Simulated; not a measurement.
# C3H9B: molecular dynamics

Purpose: to follow the molecule's vibrations and see whether its bonds hold. The start is relaxed first. Runs: 150 steps of 0.5 fs at constant energy, with velocities drawn for 3000 K; 150 steps of 1 fs at constant energy, with velocities drawn for 500 K. SMILES of the start: CB(C)C.

Program: an electronic-structure code. Level of theory: RKS PBE/6-31G*. These are calculated values, not measurements.

### 1 The structure to begin with

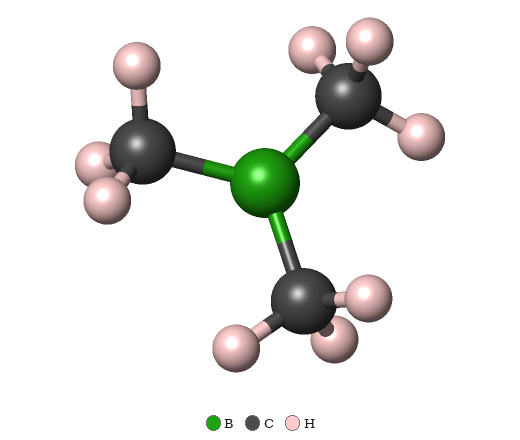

The starting structure, seen from a chosen angle (boron green, carbon dark grey, hydrogen pink).

As a file:

```xyz
13

B     0.0000    0.0000    0.0000
C     0.0000    0.0000    1.6000
H    -0.9996   -0.3092    1.9705
H     0.7676   -0.7111    1.9705
H     0.2320    1.0203    1.9705
C     1.3856    0.0000   -0.8000
H     1.7152   -1.0462   -0.9702
H     1.2491    0.5080   -1.7774
H     2.1552    0.5381   -0.2082
C    -1.3856    0.0000   -0.8000
H    -1.9458   -0.9305   -0.5708
H    -1.9898    0.8797   -0.4946
H    -1.1839    0.0508   -1.8903
```

### 2 Relaxing the start

Contents of input.yaml:

```yaml
crystal:
  periodic: [false, false, false]
  atoms:
    - { symbol: B, position_ang: [0.0, 0.0, 0.0] }
    - { symbol: C, position_ang: [0.0, 0.0, 1.6] }
    - { symbol: H, position_ang: [-0.9996, -0.3092, 1.9705] }
    - { symbol: H, position_ang: [0.7676, -0.7111, 1.9705] }
    - { symbol: H, position_ang: [0.232, 1.0203, 1.9705] }
    - { symbol: C, position_ang: [1.3856, 0.0, -0.8] }
    - { symbol: H, position_ang: [1.7152, -1.0462, -0.9702] }
    - { symbol: H, position_ang: [1.2491, 0.508, -1.7774] }
    - { symbol: H, position_ang: [2.1552, 0.5381, -0.2082] }
    - { symbol: C, position_ang: [-1.3856, 0.0, -0.8] }
    - { symbol: H, position_ang: [-1.9458, -0.9305, -0.5708] }
    - { symbol: H, position_ang: [-1.9898, 0.8797, -0.4946] }
    - { symbol: H, position_ang: [-1.1839, 0.0508, -1.8903] }
basis:
  gaussian: { orbitals: "6-31G*" }
hamiltonian:
  xc: pbe
relax:
  f_tol: 0.02
  max_steps: 40
output:
  orbitals: {}
```

Launch:

```bash
dft run input.yaml --threads 1 --pin off --max-ram 2048MiB --backend cpu --events-out ev --progress --plain --runs-dir out
```

Output:

```text
Warning: RAYON_NUM_THREADS=1 ignored (pool sized by the plan → 1); use --threads N
The last accepted step is kept in <dir> (removed where the run ends without a failure and the disk answers)
Engine: dft, aarch64-unknown-linux-gnu
Functional definition: PBE
  parameter kappa = 0.804
  parameter beta = 0.06672455060314922
  exchange = pbe_x(kappa = kappa, mu = beta*pi^2/3)
  correlation = pbe_c(beta = beta)
1046 factors; their error is unknown
mean field evaluation 1: about -3915.5504 eV, gradient 7.4e1 eV
mean field evaluation 2: about -3904.1223 eV, gradient 9.4e1 eV
mean field evaluation 4: about -3928.4275 eV, gradient 2.2e0 eV
mean field evaluation 8: about -3928.4403 eV, gradient 3.3e-2 eV
mean field evaluation 16: about -3928.3702 eV, gradient 7.9e-5 eV
mean field -3928.37021935 eV, -144.3649428162 hartree, gradient 1.4e-5 eV, S^2 0.000000; 0 other end points of the search recorded, 0 dependent functions left out
the calculation of the forces begins
reference -3928.37024164 eV, -144.3649436354 hartree; 16, 16 occupied and 62, 62 virtual orbitals, 1046 factors
relax step   1: F+E_penalty+E_count = -3928.37021935 eV  Δ(F+E_penalty+E_count) = +0.000e0 eV  max|allowed force component| = 8.681e-1 eV/Å  Δτ_max = 0.0000 Å  (27 SCF iters, accepted)
these checks for a lower state are left out or cut short: starts, cluster_reference, orbital_swaps, neighbouring_geometries, increment
1046 factors; their error is unknown
mean field -3928.46154609 eV, -144.3682990121 hartree, gradient 4.3e-6 eV, S^2 0.000000; 0 other end points of the search recorded, 0 dependent functions left out
the calculation of the forces begins
reference -3928.46156825 eV, -144.3682998265 hartree; 16, 16 occupied and 62, 62 virtual orbitals, 1046 factors
relax step   2: F+E_penalty+E_count = -3928.46154609 eV  Δ(F+E_penalty+E_count) = -9.133e-2 eV  max|allowed force component| = 3.519e-1 eV/Å  Δτ_max = 0.0887 Å  (26 SCF iters, accepted)
these checks for a lower state are left out or cut short: starts, cluster_reference, orbital_swaps, neighbouring_geometries, increment
1046 factors; their error is unknown
mean field evaluation 32: about -3928.4745 eV, gradient 4.5e-6 eV
mean field -3928.47447058 eV, -144.3687739782 hartree, gradient 4.5e-6 eV, S^2 0.000000; 0 other end points of the search recorded, 0 dependent functions left out
the calculation of the forces begins
reference -3928.47449261 eV, -144.3687747877 hartree; 16, 16 occupied and 62, 62 virtual orbitals, 1046 factors
relax step   3: F+E_penalty+E_count = -3928.47447058 eV  Δ(F+E_penalty+E_count) = -1.292e-2 eV  max|allowed force component| = 1.014e-1 eV/Å  Δτ_max = 0.0460 Å  (28 SCF iters, accepted)
these checks for a lower state are left out or cut short: starts, cluster_reference, orbital_swaps, neighbouring_geometries, increment
1046 factors; their error is unknown
mean field -3928.47575378 eV, -144.3688211348 hartree, gradient 4.6e-6 eV, S^2 0.000000; 0 other end points of the search recorded, 0 dependent functions left out
the calculation of the forces begins
reference -3928.47577577 eV, -144.3688219431 hartree; 16, 16 occupied and 62, 62 virtual orbitals, 1046 factors
relax step   4: F+E_penalty+E_count = -3928.47575378 eV  Δ(F+E_penalty+E_count) = -1.283e-3 eV  max|allowed force component| = 4.749e-2 eV/Å  Δτ_max = 0.0314 Å  (28 SCF iters, accepted)
these checks for a lower state are left out or cut short: starts, cluster_reference, orbital_swaps, neighbouring_geometries, increment
1046 factors; their error is unknown
mean field -3928.47685541 eV, -144.3688616189 hartree, gradient 4.8e-6 eV, S^2 0.000000; 0 other end points of the search recorded, 0 dependent functions left out
the calculation of the forces begins
reference -3928.47687738 eV, -144.3688624266 hartree; 16, 16 occupied and 62, 62 virtual orbitals, 1046 factors
relax step   5: F+E_penalty+E_count = -3928.47685541 eV  Δ(F+E_penalty+E_count) = -1.102e-3 eV  max|allowed force component| = 8.921e-3 eV/Å  Δτ_max = 0.0561 Å  (27 SCF iters, accepted)
these checks for a lower state are left out or cut short: starts, cluster_reference, orbital_swaps, neighbouring_geometries, increment
1046 factors; their error is unknown
mean field -3928.47418005 eV, -144.3687633014 hartree, gradient 5.4e-6 eV, S^2 0.000000; 0 other end points of the search recorded, 0 dependent functions left out
the calculation of the forces begins
reference -3928.47420231 eV, -144.3687641194 hartree; 16, 16 occupied and 62, 62 virtual orbitals, 1046 factors
relax step   6: F+E_penalty+E_count = -3928.47418005 eV  Δ(F+E_penalty+E_count) = +2.675e-3 eV  max|allowed force component| = 3.066e-1 eV/Å  Δτ_max = 0.1444 Å  (27 SCF iters, rejected (line search))
these checks for a lower state are left out or cut short: starts, cluster_reference, orbital_swaps, neighbouring_geometries, increment
1046 factors; their error is unknown
mean field -3928.47748993 eV, -144.3688849373 hartree, gradient 4.7e-6 eV, S^2 0.000000; 0 other end points of the search recorded, 0 dependent functions left out
the calculation of the forces begins
reference -3928.47751200 eV, -144.3688857483 hartree; 16, 16 occupied and 62, 62 virtual orbitals, 1046 factors
relax step   7: F+E_penalty+E_count = -3928.47748993 eV  Δ(F+E_penalty+E_count) = -6.345e-4 eV  max|allowed force component| = 2.770e-2 eV/Å  Δτ_max = 0.0552 Å  (26 SCF iters, accepted)
these checks for a lower state are left out or cut short: starts, cluster_reference, orbital_swaps, neighbouring_geometries, increment
1046 factors; their error is unknown
mean field evaluation 64: about -3928.4766 eV, gradient 1.2e-4 eV
mean field -3928.47658386 eV, -144.3688516397 hartree, gradient 4.9e-6 eV, S^2 0.000000; 0 other end points of the search recorded, 0 dependent functions left out
the calculation of the forces begins
reference -3928.47660610 eV, -144.3688524570 hartree; 16, 16 occupied and 62, 62 virtual orbitals, 1046 factors
relax step   8: F+E_penalty+E_count = -3928.47658386 eV  Δ(F+E_penalty+E_count) = +9.061e-4 eV  max|allowed force component| = 1.659e-1 eV/Å  Δτ_max = 0.0979 Å  (26 SCF iters, rejected (line search))
these checks for a lower state are left out or cut short: starts, cluster_reference, orbital_swaps, neighbouring_geometries, increment
1046 factors; their error is unknown
mean field -3928.47771463 eV, -144.3688931950 hartree, gradient 4.6e-6 eV, S^2 0.000000; 0 other end points of the search recorded, 0 dependent functions left out
the calculation of the forces begins
reference -3928.47773676 eV, -144.3688940082 hartree; 16, 16 occupied and 62, 62 virtual orbitals, 1046 factors
relax step   9: F+E_penalty+E_count = -3928.47771463 eV  Δ(F+E_penalty+E_count) = -2.247e-4 eV  max|allowed force component| = 1.724e-2 eV/Å  Δτ_max = 0.0298 Å  (27 SCF iters, accepted)
these checks for a lower state are left out or cut short: starts, cluster_reference, orbital_swaps, neighbouring_geometries, increment
1046 factors; their error is unknown
mean field -3928.47792257 eV, -144.3689008365 hartree, gradient 4.8e-6 eV, S^2 0.000000; 0 other end points of the search recorded, 0 dependent functions left out
the calculation of the forces begins
reference -3928.47794477 eV, -144.3689016521 hartree; 16, 16 occupied and 62, 62 virtual orbitals, 1046 factors
relax step  10: F+E_penalty+E_count = -3928.47792257 eV  Δ(F+E_penalty+E_count) = -2.079e-4 eV  max|allowed force component| = 5.610e-2 eV/Å  Δτ_max = 0.0487 Å  (26 SCF iters, accepted)
these checks for a lower state are left out or cut short: starts, cluster_reference, orbital_swaps, neighbouring_geometries, increment
1046 factors; their error is unknown
mean field -3928.47802438 eV, -144.3689045778 hartree, gradient 4.7e-6 eV, S^2 0.000000; 0 other end points of the search recorded, 0 dependent functions left out
the calculation of the forces begins
reference -3928.47804657 eV, -144.3689053934 hartree; 16, 16 occupied and 62, 62 virtual orbitals, 1046 factors
relax step  11: F+E_penalty+E_count = -3928.47802438 eV  Δ(F+E_penalty+E_count) = -1.018e-4 eV  max|allowed force component| = 3.598e-2 eV/Å  Δτ_max = 0.0049 Å  (29 SCF iters, accepted)
these checks for a lower state are left out or cut short: starts, cluster_reference, orbital_swaps, neighbouring_geometries, increment
1046 factors; their error is unknown
mean field -3928.47818302 eV, -144.3689104077 hartree, gradient 4.7e-6 eV, S^2 0.000000; 0 other end points of the search recorded, 0 dependent functions left out
the calculation of the forces begins
reference -3928.47820519 eV, -144.3689112227 hartree; 16, 16 occupied and 62, 62 virtual orbitals, 1046 factors
relax step  12: F+E_penalty+E_count = -3928.47818302 eV  Δ(F+E_penalty+E_count) = -1.586e-4 eV  max|allowed force component| = 1.597e-3 eV/Å  Δτ_max = 0.0124 Å  (29 SCF iters, accepted)
these checks for a lower state are left out or cut short: starts, cluster_reference, orbital_swaps, neighbouring_geometries, increment
1046 factors; their error is unknown
mean field evaluation 96: about -3928.5401 eV, gradient 9.9e-1 eV
mean field -3928.47829766 eV, -144.3689146208 hartree, gradient 4.7e-6 eV, S^2 0.000000; 0 other end points of the search recorded, 0 dependent functions left out
the calculation of the forces begins
reference -3928.47831980 eV, -144.3689154344 hartree; 16, 16 occupied and 62, 62 virtual orbitals, 1046 factors
relax step  13: F+E_penalty+E_count = -3928.47829766 eV  Δ(F+E_penalty+E_count) = -1.146e-4 eV  max|allowed force component| = 8.862e-3 eV/Å  Δτ_max = 0.0274 Å  (28 SCF iters, accepted)
1046 factors; their error is unknown
mean field -3928.47829766 eV, -144.3689146208 hartree, gradient 9.2e-6 eV, S^2 0.000000; 1 other end points of the search recorded, 0 dependent functions left out
the calculation of the forces begins
reference -3928.47831980 eV, -144.3689154344 hartree; 16, 16 occupied and 62, 62 virtual orbitals, 1046 factors
Total energy: -3928.47831980 eV, -144.3689154344 hartree
Atom 0 at     0.002315    -0.000962    -0.004202 Å, force     0.001214     0.008862     0.001653 eV/Å
Atom 1 at    -0.028309     0.014963     1.577739 Å, force    -0.000223    -0.001193     0.003607 eV/Å
Atom 2 at    -1.002761    -0.221957     2.038596 Å, force     0.005239     0.001702    -0.002306 eV/Å
Atom 3 at     0.744890    -0.644026     2.015878 Å, force    -0.004458     0.002701    -0.001098 eV/Å
Atom 4 at     0.251769     1.037127     1.909344 Å, force    -0.000115    -0.005122    -0.001376 eV/Å
Atom 5 at     1.387075     0.041589    -0.767120 Å, force    -0.004963    -0.001333    -0.004251 eV/Å
Atom 6 at     1.551609    -0.961664    -1.214450 Å, force     0.001861     0.002359     0.000343 eV/Å
Atom 7 at     1.369493     0.734506    -1.629121 Å, force     0.001441    -0.002065     0.003860 eV/Å
Atom 8 at     2.268518     0.266712    -0.142534 Å, force    -0.000449    -0.001314    -0.000264 eV/Å
Atom 9 at    -1.354561    -0.056977    -0.816713 Å, force     0.000740    -0.003642    -0.001680 eV/Å
Atom 10 at    -1.933688    -0.956451    -0.528445 Å, force    -0.000669    -0.001280    -0.000058 eV/Å
Atom 11 at    -2.001416     0.794131    -0.523523 Å, force     0.000404     0.000839     0.001117 eV/Å
Atom 12 at    -1.254935    -0.047091    -1.915449 Å, force    -0.000022    -0.000514     0.000450 eV/Å
Dipole moment:    -0.001983     0.000024     0.003979 e Å
```

Wall time 31 s (1 thread of Arm Neoverse V2, shared host); peak memory 0.094 GiB.

Relaxation path:

```tsv
step	energy from step 1 (eV)	largest force component (eV/Å)
1	0.0000	0.8681
2	-0.0913	0.3519
3	-0.1043	0.1014
4	-0.1055	0.0475
5	-0.1066	0.0089
6x	-0.1040	0.3066
7	-0.1073	0.0277
8x	-0.1064	0.1659
9	-0.1075	0.0172
10	-0.1077	0.0561
11	-0.1078	0.0360
12	-0.1080	0.0016
13	-0.1081	0.0089
```

Step 1 is the start. 2 steps were tried and not accepted (marked x).

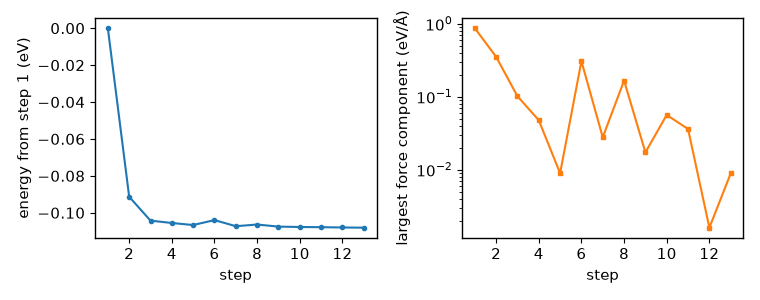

How energy and force went from step to step.

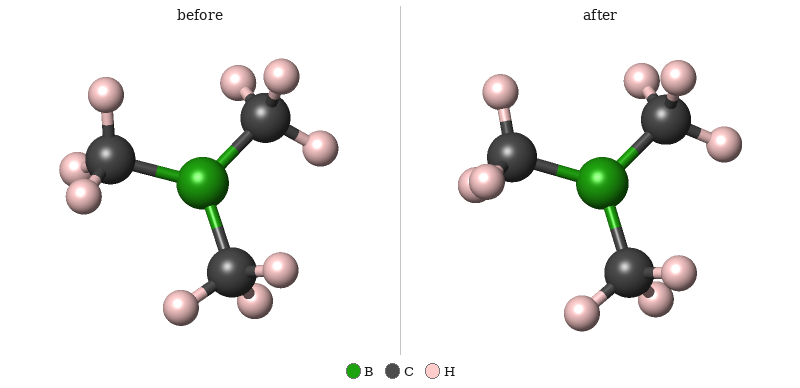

Before and after, at one scale.

After: Bond lengths: B1–C2 1.582 Å, C2–H3 1.104 Å, C2–H4 1.106 Å, C2–H5 1.111 Å, B1–C6 1.582 Å, C6–H7 1.111 Å, C6–H8 1.106 Å, C6–H9 1.104 Å, B1–C10 1.583 Å, C10–H11 1.108 Å, C10–H12 1.108 Å, C10–H13 1.103 Å. Angles (14 of 21 angles, heavy atoms first): C2–B1–C6 119.9°, C2–B1–C10 119.8°, C6–B1–C10 120.3°, B1–C2–H3 115.6°, B1–C2–H4 112.1°, B1–C2–H5 107.6°, B1–C6–H7 107.4°, B1–C6–H8 112.3°, B1–C6–H9 115.6°, B1–C10–H11 110.1°, B1–C10–H12 109.7°, B1–C10–H13 115.7°, H3–C2–H4 108.9°, H3–C2–H5 107.2°.

### 3 Run 1

150 steps of 0.5 fs at constant energy, with velocities drawn for 3000 K, from the relaxed start.

Contents of input.yaml:

```yaml
crystal:
  periodic: [false, false, false]
  atoms:
    - { symbol: B, position_ang: [0.002315, -0.000962, -0.004202] }
    - { symbol: C, position_ang: [-0.028309, 0.014963, 1.577739] }
    - { symbol: H, position_ang: [-1.002761, -0.221957, 2.038596] }
    - { symbol: H, position_ang: [0.74489, -0.644026, 2.015878] }
    - { symbol: H, position_ang: [0.251769, 1.037127, 1.909344] }
    - { symbol: C, position_ang: [1.387075, 0.041589, -0.76712] }
    - { symbol: H, position_ang: [1.551609, -0.961664, -1.21445] }
    - { symbol: H, position_ang: [1.369493, 0.734506, -1.629121] }
    - { symbol: H, position_ang: [2.268518, 0.266712, -0.142534] }
    - { symbol: C, position_ang: [-1.354561, -0.056977, -0.816713] }
    - { symbol: H, position_ang: [-1.933688, -0.956451, -0.528445] }
    - { symbol: H, position_ang: [-2.001416, 0.794131, -0.523523] }
    - { symbol: H, position_ang: [-1.254935, -0.047091, -1.915449] }
basis:
  gaussian: { orbitals: "6-31G*" }
hamiltonian:
  xc: pbe
md:
  timestep: 0.5
  n_steps: 150
  ensemble: nve
  temperature: 3000.0
  initial_velocities: maxwell_boltzmann
  seed: 542492
```

Launch:

```bash
dft run input.yaml --threads 1 --pin off --max-ram 2048MiB --backend cpu --events-out ev --progress --plain --runs-dir out
```

Output (excerpt; [...] marks lines left out):

```text
Warning: RAYON_NUM_THREADS=1 ignored (pool sized by the plan → 1); use --threads N
[...]
[... 1 set-up line as earlier in the session ...]
[...]
1046 factors; their error is unknown
[...]
mean field -3928.47829432 eV, -144.3689144981 hartree, gradient 1.6e-5 eV, S^2 0.000000; 0 other end points of the search recorded, 0 dependent functions left out
[...]
reference -3928.47831636 eV, -144.3689153079 hartree; 16, 16 occupied and 62, 62 virtual orbitals, 1046 factors
md step     0: t =     0.00 fs  T =  3000.0 K  F+E_penalty+E_count = -3928.47829432 eV  E_kin = 4.265580 eV  conserved = -3924.21271436 eV  (26 SCF iters)
[...]
md step    18: t =     9.00 fs  T =  1233.2 K  F+E_penalty+E_count = -3925.94920226 eV  E_kin = 1.753438 eV  conserved = -3924.19576401 eV  (28 SCF iters)
[...]
md step    36: t =    18.00 fs  T =  1216.8 K  F+E_penalty+E_count = -3925.92967534 eV  E_kin = 1.730108 eV  conserved = -3924.19956703 eV  (29 SCF iters)
[...]
md step    54: t =    27.00 fs  T =  1635.2 K  F+E_penalty+E_count = -3926.52347796 eV  E_kin = 2.325011 eV  conserved = -3924.19846742 eV  (29 SCF iters)
[...]
md step    72: t =    36.00 fs  T =  1759.2 K  F+E_penalty+E_count = -3926.70266176 eV  E_kin = 2.501300 eV  conserved = -3924.20136139 eV  (27 SCF iters)
md step    73: t =    36.50 fs  T =  1626.9 K  F+E_penalty+E_count = -3926.51067958 eV  E_kin = 2.313273 eV  conserved = -3924.19740688 eV  (27 SCF iters)
md step    74: t =    37.00 fs  T =  1523.1 K  F+E_penalty+E_count = -3926.36105247 eV  E_kin = 2.165688 eV  conserved = -3924.19536425 eV  (28 SCF iters)
```

### 4 The log goes on: dynamics from the start

Output, continued (excerpt; [...] marks lines left out):

```text
md step    75: t =    37.50 fs  T =  1468.8 K  F+E_penalty+E_count = -3926.28437564 eV  E_kin = 2.088390 eV  conserved = -3924.19598531 eV  (28 SCF iters)
[...]
md step    94: t =    47.00 fs  T =  2267.9 K  F+E_penalty+E_count = -3927.42911655 eV  E_kin = 3.224658 eV  conserved = -3924.20445865 eV  (28 SCF iters)
[...]
md step   113: t =    56.50 fs  T =  1950.1 K  F+E_penalty+E_count = -3926.97366337 eV  E_kin = 2.772805 eV  conserved = -3924.20085858 eV  (27 SCF iters)
[...]
md step   132: t =    66.00 fs  T =  1588.0 K  F+E_penalty+E_count = -3926.45768874 eV  E_kin = 2.257916 eV  conserved = -3924.19977247 eV  (27 SCF iters)
[...]
md step   149: t =    74.50 fs  T =  1134.3 K  F+E_penalty+E_count = -3925.80905663 eV  E_kin = 1.612826 eV  conserved = -3924.19623076 eV  (29 SCF iters)
[...]
Atom 3 at    -0.551156     1.190391     1.767363 Å, force     1.378944    -1.718583     0.693130 eV/Å
Atom 4 at    -0.338111    -0.612144     2.407765 Å, force     0.618163     1.115905    -1.157368 eV/Å
Atom 5 at     1.373526    -0.379313    -0.792390 Å, force    -2.562855     0.470555    -0.058800 eV/Å
Atom 6 at     1.113712    -1.445922    -1.220364 Å, force     0.586664     1.707247     0.691960 eV/Å
Atom 7 at     1.647810     0.325451    -1.697709 Å, force     0.127294    -1.266530     1.898192 eV/Å
Atom 8 at     1.956549    -0.483514     0.145179 Å, force     1.193841     0.071995    -1.184377 eV/Å
Atom 9 at    -1.418557     0.124778    -0.914308 Å, force     0.668695     0.572181    -1.081062 eV/Å
Atom 10 at    -1.694477     0.839761    -1.833062 Å, force     1.795470    -0.996620     1.459156 eV/Å
Atom 11 at    -0.821727    -0.773103    -1.318303 Å, force    -1.853815     0.404988    -0.489815 eV/Å
Atom 12 at    -2.500589    -0.070143    -0.698670 Å, force     0.796083    -0.548008     1.091290 eV/Å
Dipole moment:    -0.058005    -0.005674     0.054289 e Å
```

It took 5.4 min on 1 thread of Arm Neoverse V2, shared host; peak memory 0.1 GiB.

### 5 What the atoms did

The trajectory, every 11 steps (energies from step 0):

```tsv
time (fs)	T (K)	potential energy change (meV/atom)	total energy change (meV/atom)
0.0	3000	0.0	0.00
5.5	1381	178.2	1.12
11.0	1779	134.0	0.50
16.5	1190	199.1	1.08
22.0	1847	126.9	0.78
27.5	1637	150.1	1.04
33.0	1585	156.0	1.32
38.5	1474	168.0	1.03
44.0	1858	126.3	1.48
49.5	1648	149.0	1.16
55.0	1658	148.1	1.32
60.5	1588	155.7	1.27
66.0	1588	155.4	1.00
71.5	1456	170.0	1.18
75.0	1174	200.9	1.21
```

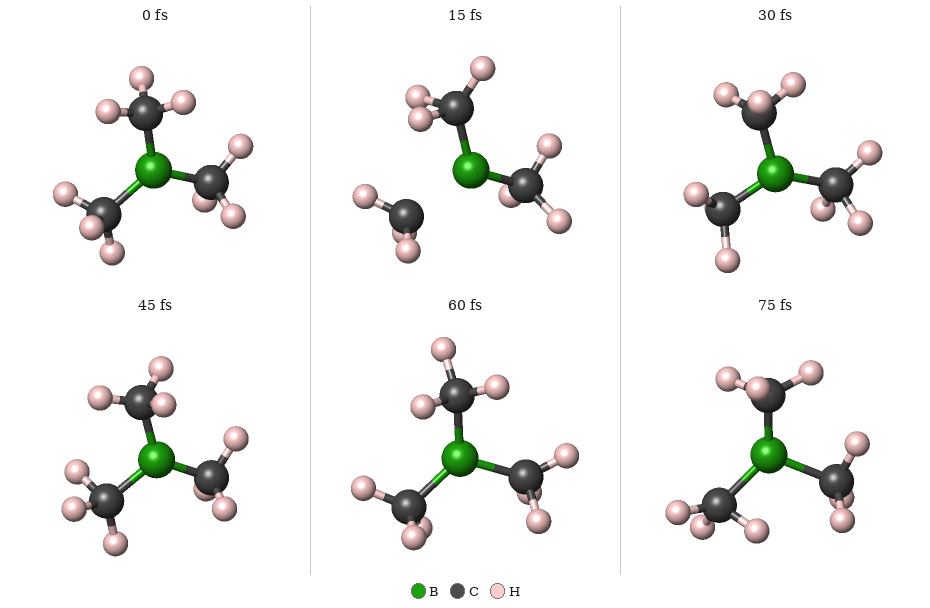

Six frames of the run, seen from a chosen angle. Sticks join atoms within a bonding distance in each frame.

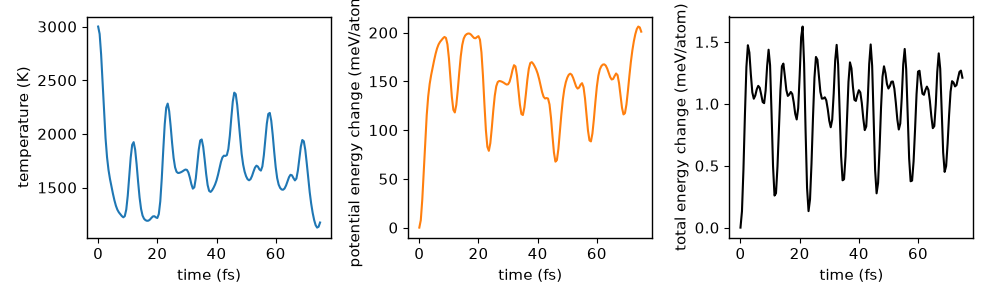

Traces against time; each panel has its own scale.

[end of part 1 of 2]
